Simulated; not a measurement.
**Run report: TiOsC₄N₄, band-structure calculation**

TiOsC₄N₄ (P-43m, 10 atoms in the cell), computed with DFT PBE, scalar-relativistic, plane waves, PAW, no spin polarisation.

The structure was made by a generator, so it may or may not be a known phase. Figures and captions count atoms from 1; the log counts them from 0 in places.

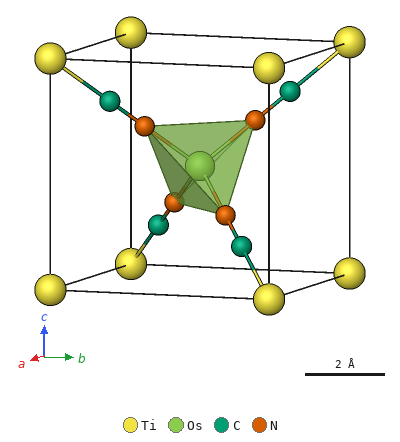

Fig. 1: The structure (polyhedral view of the cell of the calculation, seen slightly off an axis; polyhedra are completed across the faces of the cell). An atom can appear more than once, as a periodic image.

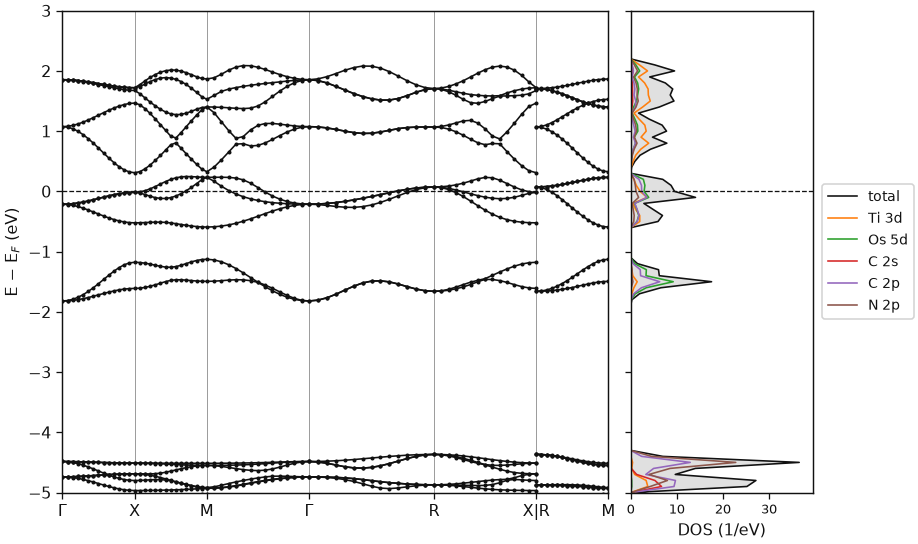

Fig. 2: Band structure along Γ–X–M–Γ–R–X|R–M and density of states (projected on Löwdin-orthogonalised atomic shells), with energies from the Fermi level. Bands cross the Fermi level: a metal at this level of theory.

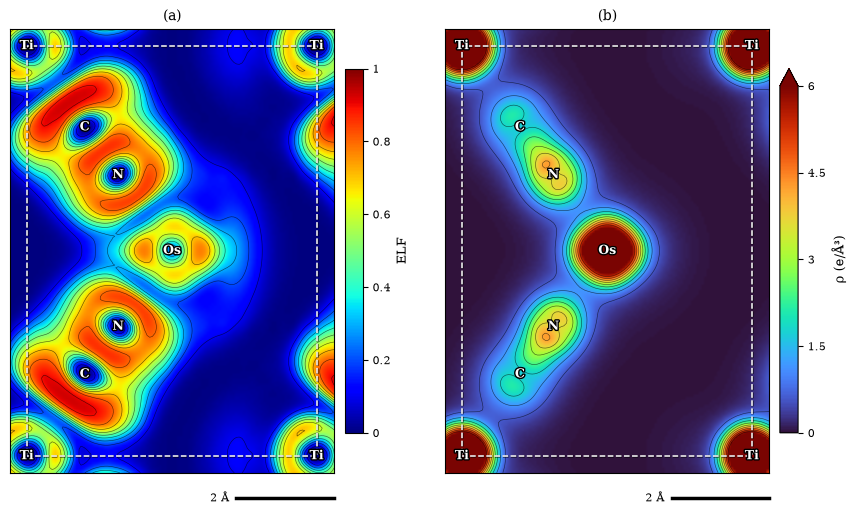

Fig. 3: (a) electron localisation function; (b) valence charge density (pseudo) on the (101̄) plane of the conventional cell. Atoms in the plane: Ti, Os, C and N. C–N (1.20 Å): the density is about 3.3 e/Å³ at the midpoint; the ELF peaks at about 0.85 between the atoms (inside overlapping PAW spheres, so only a guide); a double or triple bond. Os–N (1.90 Å): ρ is about 1.2 e/Å³ halfway; the ELF peaks at about 0.85 in the valence shell of N, 0.6 Å from its nucleus, and drops to about 0.25 between the two atoms; no shared pair; the contact is polar. Ti–C (2.04 Å): ρ at the midpoint is about 0.66 e/Å³; the ELF is about 0.35 at the midpoint (a polar contact without a shared pair, in a metal). Away from the nuclei the density in this plane falls to 0.002 e/Å³ at its lowest. The strong features right at Ti and Os lie inside the PAW spheres (semicore, d or f shells) and say nothing about bonding. Core electrons are frozen (PAW), so the fields are smoothed inside the atomic spheres.

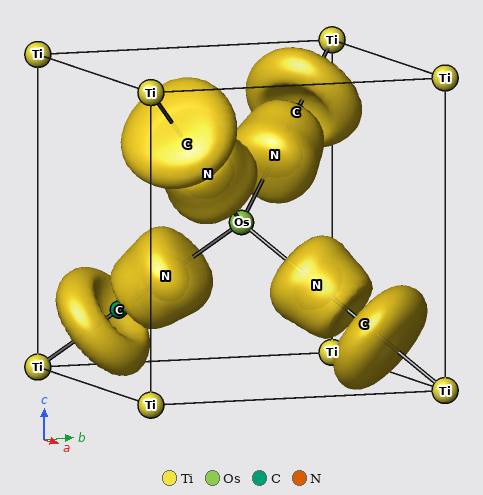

Fig. 4: Isosurface of the electron localisation function at 0.7 (yellow), seen slightly off an axis. Only the valence region is drawn (cores and ρ < 0.01 e/Å³ removed). Sticks mark near contacts. The outline is the cell set on symmetry axes. Profiles from the grid: C–N (1.20 Å): the ELF peaks at about 0.85 between the atoms (inside overlapping PAW spheres, so only a guide); a multiple bond by its length, whose ELF region spreads away from the axis. Os–N (1.90 Å): the ELF peaks at about 0.85 in the valence shell of N, 0.6 Å from its nucleus, and drops to about 0.25 between the two atoms (no shared pair; the contact is polar).

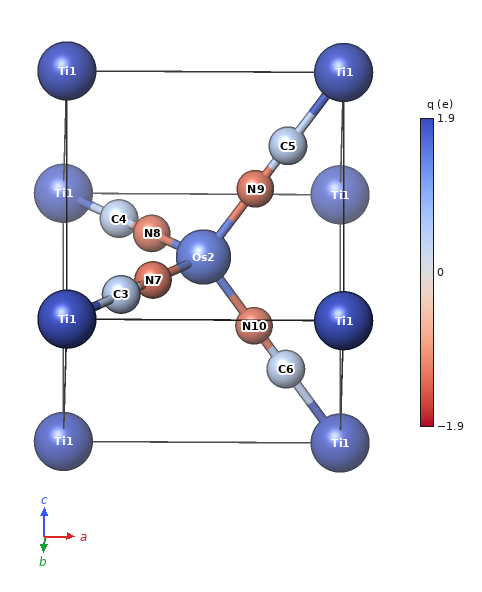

Fig. 5: Bader charges, as the colour of each atom (ball-and-stick view of the cell of the calculation, seen at an oblique angle; atoms are numbered from 1 in the order of the input). By element: Ti +1.80, Os +1.57, C +0.45 and N −1.29 e.

These pictures come from the run below.

## The input
```yaml
crystal:
  lattice:
    - [5.9378576339, 0.0, 0.0]
    - [0.0, 5.9378576339, 0.0]
    - [0.0, 0.0, 5.9378576339]
  atoms:
    - { symbol: Ti, position: [0.0, 0.0, 0.0] }
    - { symbol: Os, position: [0.5, 0.5, 0.5] }
    - { symbol: C, position: [0.1986663435, 0.1986663435, 0.1986663435] }
    - { symbol: C, position: [0.1986663435, 0.8013336565, 0.8013336565] }
    - { symbol: C, position: [0.8013336565, 0.1986663435, 0.8013336565] }
    - { symbol: C, position: [0.8013336565, 0.8013336565, 0.1986663435] }
    - { symbol: "N", position: [0.315139434, 0.315139434, 0.315139434] }
    - { symbol: "N", position: [0.315139434, 0.684860566, 0.684860566] }
    - { symbol: "N", position: [0.684860566, 0.315139434, 0.684860566] }
    - { symbol: "N", position: [0.684860566, 0.684860566, 0.315139434] }
basis:
  ecutwfc: 420
kpoints:
  mp_grid: { grid: [6, 6, 6] }
  band_path:
    path:
      - [[0.0, 0.0, 0.0], [0.0, 0.5, 0.0], [0.5, 0.5, 0.0], [0.0, 0.0, 0.0], [0.5, 0.5, 0.5], [0.0, 0.5, 0.0]]
      - [[0.5, 0.5, 0.5], [0.5, 0.5, 0.0]]
    npoints: 14
hamiltonian:
  xc: pbe
scf:
  occupations: { method: gaussian, width: 0.1 }
  n_extra_bands: 25
output:
  forces: true
  stress: true
  eigenvalues: true
  populations: true
  dos: { projected: true, de: 0.02, nscf_kmesh: { grid: [8, 8, 8] } }
  bader: true
  write_density: true
  write_potential: true
  elf: true
  volumetric_format: npy
```

Launch command:
```bash
dft run input.yaml --threads 1 --pin off --max-ram 2560MiB --backend cpu --events-out ev --progress --plain --runs-dir out
```

## Output
```
scf.n_extra_bands = 25 over 32 filled bands (N_el = 64.0): the run solves 57 bands
Engine: dft, x86_64-unknown-linux-gnu
Pseudopotentials: kind: paw
Pseudopotential: Ti, paw, valence charge 12, recommended cutoff 420 eV (normal), Ti.paw
Pseudopotential: Os, paw, valence charge 16, recommended cutoff 420 eV (normal), Os.paw
Pseudopotential: C, paw, valence charge 4, recommended cutoff 420 eV (normal), C.paw
Pseudopotential: N, paw, valence charge 5, recommended cutoff 420 eV (normal), N.paw
Functional definition: PBE
  parameter kappa = 0.804
  parameter beta = 0.06672455060314922
  exchange = pbe_x(kappa = kappa, mu = beta*pi^2/3)
  correlation = pbe_c(beta = beta)
Crystal: 10 atoms, lattice volume = 209.358 Å³
Basis set: ecut = 420 eV, 4067 PW (Γ), exchange–correlation on 80×80×80 points (8 copies of the dense FFT grid, shifted against one another)
Bands: 57, of which v1, the nominal top of the filled ones, is band 32 counted from 1 (31 counted from 0)
Symmetry: 24 space group operations
Space group: P-43m (ITA 215), of the structure as read, at distance tolerance 5.9e-5 Å
k-points: 20 of 216 (time reversal used)
Non-local potential: Ti, projectors of the file, l = 0: 3, l = 1: 2, l = 2: 3, l = 3: 1
Non-local potential: Os, projectors of the file, l = 0: 3, l = 1: 2, l = 2: 2, l = 3: 1
Non-local potential: C, projectors of the file, l = 0: 2, l = 1: 2, l = 2: 1
Non-local potential: N, projectors of the file, l = 0: 2, l = 1: 2, l = 2: 1
PAW form: soft (Blöchl's): semilocal exchange-correlation on the pseudo side does not see the compensation charge
PAW one-centre angular grid: Ti, 590 points (default); XC on 64 Gauss nodes
PAW one-centre angular grid: Os, 590 points (default); XC on 64 Gauss nodes
PAW one-centre angular grid: C, 110 points (default); XC on 64 Gauss nodes
PAW one-centre angular grid: N, 110 points (default); XC on 64 Gauss nodes
Initial density: superposition of atomic densities (neutral atoms: chi_scale 0, normalization atom), corrected by the library's trained network
Initial wavefunctions: pseudopotential atomic-orbital guess
Functional: x = pbe(κ = 0.804, μ = 0.2195149727645171), c = pbe(β = 0.06672455060314922)
SCF iter   1: F=—  HF=-16417.960869 eV  |F-HF|=—  |Δ(HF+E_count)|=         —  Δρ=7.70e-3  dr2=2.64e-1  ethr=1.77e-3  ⟨swp⟩=5.0  Hψ=4492  notcnv=0  defer=190
preconditioner: auto → LDOS  [metal: Δε(μ)=0.028 eV  Ē_g=12.910 eV  σ=0.100 eV  W_gap=0.16  n_scr=32 (ndim 8)  ℏωp=17.8 eV  f_vac=0.289  D(μ)=11.02/eV (n_scr^D=92)  β→1.0]
SCF iter   2: F=—  HF=-16417.957264 eV  |F-HF|=—  |Δ(HF+E_count)|=   3.61e-3  Δρ=4.06e-3  dr2=7.70e-2  ethr=4.12e-4  ⟨swp⟩=2.0  Hψ=1420  notcnv=0  defer=282
SCF iter   3: F=—  HF=-16417.950697 eV  |F-HF|=—  |Δ(HF+E_count)|=   6.57e-3  Δρ=2.33e-3  dr2=2.50e-2  ethr=1.20e-4  ⟨swp⟩=2.0  Hψ=1061  notcnv=0  defer=282
SCF iter   4: F=—  HF=-16417.948506 eV  |F-HF|=—  |Δ(HF+E_count)|=   2.19e-3  Δρ=9.03e-4  dr2=2.87e-3  ethr=3.91e-5  ⟨swp⟩=2.4  Hψ=1298  notcnv=0  defer=282
SCF iter   5: F=—  HF=-16417.948281 eV  |F-HF|=—  |Δ(HF+E_count)|=   2.25e-4  Δρ=4.26e-4  dr2=5.58e-4  ethr=4.49e-6  ⟨swp⟩=2.3  Hψ=1164  notcnv=0  defer=282
SCF iter   6: F=—  HF=-16417.948241 eV  |F-HF|=—  |Δ(HF+E_count)|=   4.03e-5  Δρ=1.65e-4  dr2=1.06e-4  ethr=8.71e-7  ⟨swp⟩=2.6  Hψ=1218  notcnv=0  defer=282
SCF iter   7: F=—  HF=-16417.948255 eV  |F-HF|=—  |Δ(HF+E_count)|=   1.36e-5  Δρ=3.83e-5  dr2=4.82e-6  ethr=1.66e-7  ⟨swp⟩=1.6  Hψ=779  notcnv=0  defer=282
SCF iter   8: F=—  HF=-16417.948564 eV  |F-HF|=—  |Δ(HF+E_count)|=   3.10e-4  Δρ=1.53e-5  dr2=1.40e-6  ethr=7.54e-9  ⟨swp⟩=2.0  Hψ=1010  notcnv=0  defer=282
SCF iter   9: F=-16417.948564 eV  HF=-16417.948564 eV  |F-HF|=1.61e-8  |Δ(HF+E_count)|=   4.18e-8  Δρ=3.17e-6  dr2=3.05e-8  ethr=1.56e-10  ⟨swp⟩=16.1  Hψ=8675  notcnv=0
SCF 1 converged in 9 iterations: F = -16417.948564 eV  dr2 = 3.05e-8
  greatest PAW one-centre occupation: 1.000 electrons in one spin orbital (limit 2), on the Os atom at site 1 (counted from 0), in its partial waves of l = 0
NSCF: frozen V_eff on 86 k-points
NSCF: frozen V_eff on 35 k-points
SCF converged after 9 iterations
Free energy (F): -16417.948564 eV
Harris-Foulkes:  -16417.948564 eV  (|F-HF|=1.61e-8)
Internal energy: -16417.896236 eV  (E = F + TS)
E sigma→0 (E₀):  -16417.922400 eV
Entropy (-TS):   -0.052328 eV (-5.233 meV/atom)
Fermi energy:    2.528449 eV
--- Per-component energies (eV) ---
  E_band       = -959.958409
  E_kinetic    = 1687.499372
  E_local      = -6568.604978  (includes V_loc(G=0)·N_el)
  E_nonlocal   = 304.897240
  E_hartree    = 2512.074158
  E_xc         = -779.662958
  E_vxc        = -925.539147  (∫ρ·V_xc dr)
  E_paw        = -10964.929945  (= ΣΔE_a)
  E_vpaw       = -482.361473  (= ΣTr[D̂ρ^β])
  E_aug_tail   = 0.000439  (compensation charges beyond the density's cutoff)
  E_ewald      = -2609.169564
  E_smearing   = -0.052328  (= −TS)
  E_closure    = -0.000000  (closes the sum)
  Σ components = -16417.948564   (vs F -16417.948564, Δ=0.00e0)
--- Forces (eV/Å), atoms counted from 1 ---
  atom   1  Ti     0.00000000     0.00000000     0.00000000
  atom   2  Os    -0.00000000     0.00000000     0.00000000
  atom   3  C      0.00254434     0.00254434     0.00254434
  atom   4  C      0.00254434    -0.00254434    -0.00254434
  atom   5  C     -0.00254434     0.00254434    -0.00254434
  atom   6  C     -0.00254434    -0.00254434     0.00254434
  atom   7  N     -0.00248072    -0.00248072    -0.00248072
  atom   8  N     -0.00248072     0.00248072     0.00248072
  atom   9  N      0.00248072    -0.00248072     0.00248072
  atom  10  N      0.00248072     0.00248072    -0.00248072
  max |Σ_I F_I| component: 6.59e-17 eV/Å
--- Stress (GPa, compression-positive) ---
        0.002191       0.000000      -0.000000
        0.000000       0.002191       0.000000
       -0.000000       0.000000       0.002191
  P = ⅓ Tr σ = 0.0022 GPa (0.022 kbar)
--- Band table (eV; the first three rows and the last of 20) ---
  k-point 0: bands = ["-84.5771", "-54.5299", "-44.0816", "-44.0816", "-44.0816", "-30.8172", "-30.8172", "-30.8172", "-16.1275", "-15.9383", "-15.9383", "-15.9383", "-7.4827", "-6.7968", "-6.7968", "-6.7968", "-3.4678", "-3.4678", "-3.4556", "-2.6033", "-2.6033", "-2.6033", "-2.2122", "-2.2122", "-2.2122", "-1.9570", "-1.9570", "-1.9570", "0.7081", "0.7081", "2.3152", "2.3152", "2.3152", "3.6036", "3.6036", "4.3828", "4.3828", "4.3828", "6.5169", "6.5169", "6.5169", "6.7318", "7.8040", "7.8040", "7.8040", "7.8586", "7.8586", "10.6321", "10.8637", "10.8637", "10.8637", "10.9544", "10.9544", "12.2940", "12.2940", "12.9446", "14.1528"]
  k-point 1: bands = ["-84.5771", "-54.5299", "-44.0816", "-44.0816", "-44.0816", "-30.8172", "-30.8172", "-30.8172", "-16.1215", "-15.9443", "-15.9383", "-15.9383", "-7.4678", "-6.8203", "-6.7962", "-6.7962", "-3.4393", "-3.4388", "-3.4264", "-2.6223", "-2.6202", "-2.6202", "-2.2669", "-2.1977", "-2.1977", "-2.0364", "-1.9640", "-1.9640", "0.7587", "0.8474", "2.2305", "2.3623", "2.3623", "3.4282", "3.7009", "4.3425", "4.3509", "4.3509", "6.5888", "6.5888", "6.6658", "6.9330", "7.7001", "7.7001", "7.7590", "7.8096", "7.8287", "9.9906", "10.8014", "10.8585", "10.8585", "10.9666", "11.4746", "12.1326", "12.1569", "12.8477", "14.0027"]
  k-point 2: bands = ["-84.5771", "-54.5299", "-44.0816", "-44.0816", "-44.0816", "-30.8173", "-30.8172", "-30.8172", "-16.1080", "-15.9579", "-15.9383", "-15.9383", "-7.4344", "-6.8704", "-6.7950", "-6.7950", "-3.3893", "-3.3744", "-3.3463", "-2.6681", "-2.6511", "-2.6511", "-2.3797", "-2.1929", "-2.1725", "-2.1725", "-1.9769", "-1.9769", "0.8626", "1.1597", "2.0782", "2.4605", "2.4605", "3.0557", "3.8879", "4.2600", "4.2844", "4.2844", "6.7874", "6.7874", "6.9888", "7.4284", "7.4353", "7.4353", "7.6640", "7.6970", "7.7593", "9.1647", "10.8327", "10.8645", "10.8645", "11.0022", "11.5121", "11.8660", "12.0580", "13.0060", "13.5328"]
  k-point 19: bands = ["-84.5771", "-54.5299", "-44.0816", "-44.0816", "-44.0816", "-30.8173", "-30.8173", "-30.8173", "-16.0807", "-15.9528", "-15.9528", "-15.9528", "-7.5191", "-6.7883", "-6.7883", "-6.7883", "-3.2681", "-3.1610", "-3.1610", "-2.9701", "-2.9701", "-2.9701", "-2.3439", "-2.3439", "-2.3439", "-1.8381", "-1.8381", "-1.8381", "0.8691", "0.8691", "2.6021", "2.6021", "2.6021", "3.5979", "3.5979", "4.2355", "4.2355", "4.2355", "6.4567", "6.4567", "6.4567", "7.6576", "7.6576", "7.6576", "8.0687", "8.0687", "8.6584", "9.2706", "9.2706", "9.2706", "10.1437", "10.1437", "10.1437", "12.5052", "14.0080", "14.0080", "14.0080"]
--- Löwdin populations: 10 sites ---
  site symbol       q [e]
     0     Ti     11.0013
     1     Os     14.7630
     2      C      4.1710
     3      C      4.1710
     4      C      4.1710
     5      C      4.1710
     6      N      5.2409
     7      N      5.2409
     8      N      5.2409
     9      N      5.2409
  spilling = 0.009188 (of n_electrons = 64.000000)
--- Bader charges: 10 sites ---
  site symbol  charge [e]  shift [e]
     0     Ti      1.8016     0.0020
     1     Os      1.5655     0.0045
     2      C      0.4521     0.0067
     3      C      0.4521     0.0067
     4      C      0.4520     0.0067
     5      C      0.4521     0.0067
     6      N     -1.2938     0.0051
     7      N     -1.2939     0.0051
     8      N     -1.2938     0.0051
     9      N     -1.2939     0.0051
  estimated error of the sums over rays = 3.5e-4 e
```

## File bader_charges.tsv
```
# site	symbol	x_ang	y_ang	z_ang	partial_charge_e	electrons	volume_ang3	relative_density_drop	shared_charge_e	partial_wave_shift_e
# quadrature_error_electrons = 3.5e-4
0	Ti	0.0000	0.0000	0.0000	1.80161	20.19839	11.84	-	1.80161	0.00196
1	Os	2.9689	2.9689	2.9689	1.56553	74.43447	22.60	-	1.56553	0.00447
2	C	1.1797	1.1797	1.1797	0.45205	5.54795	20.59	-	0.45205	0.00670
3	C	1.1797	4.7582	4.7582	0.45207	5.54793	20.59	-	0.45207	0.00670
4	C	4.7582	1.1797	4.7582	0.45205	5.54795	20.59	-	0.45205	0.00670
5	C	4.7582	4.7582	1.1797	0.45207	5.54793	20.59	-	0.45207	0.00670
6	N	1.8713	1.8713	1.8713	-1.29384	8.29384	21.11	-	-1.29384	0.00510
7	N	1.8713	4.0666	4.0666	-1.29385	8.29385	21.11	-	-1.29385	0.00510
8	N	4.0666	1.8713	4.0666	-1.29383	8.29383	21.11	-	-1.29383	0.00510
9	N	4.0666	4.0666	1.8713	-1.29386	8.29386	21.11	-	-1.29386	0.00510
```

## File populations.tsv
```
# site	symbol	l	j	q
# orbitals = lowdin
# n_electrons = 64.000000
# spilling = 0.009188
0	Ti	0_3S	-	1.913806
0	Ti	0_4S	-	0.538276
0	Ti	1_3P	-	5.968742
0	Ti	2_3D	-	2.580478
1	Os	0_5S	-	1.983084
1	Os	0_6S	-	0.485148
1	Os	1_5P	-	5.976819
1	Os	2_5D	-	6.317991
2	C	0_2S	-	1.288985
2	C	1_2P	-	2.882017
3	C	0_2S	-	1.288985
3	C	1_2P	-	2.882017
4	C	0_2S	-	1.288985
4	C	1_2P	-	2.882017
5	C	0_2S	-	1.288985
5	C	1_2P	-	2.882017
6	N	0_2S	-	1.346381
6	N	1_2P	-	3.894531
7	N	0_2S	-	1.346381
7	N	1_2P	-	3.894531
8	N	0_2S	-	1.346381
8	N	1_2P	-	3.894531
9	N	0_2S	-	1.346381
9	N	1_2P	-	3.894531
```

## Summary

| quantity | value |
| --- | --- |
| outcome | converged |
| space group (tolerance 0.01 Å) | P-43m (215) |
| electrons treated | 64 |
| free energy | −16417.9486 eV |
| Fermi energy | 2.528 eV |
| gap on the k-point mesh | none (metallic) |
| pressure | 0.00 GPa |
| largest force (length of the vector) | 0.004 eV/Å |
| hardware | 1 thread of AMD EPYC (Zen 3), 16 GiB of memory available, shared host |
| wall time | 5.6 min |
| peak memory | 0.87 GiB |

## Notes

Spin–orbit coupling is left out, which matters for Os.
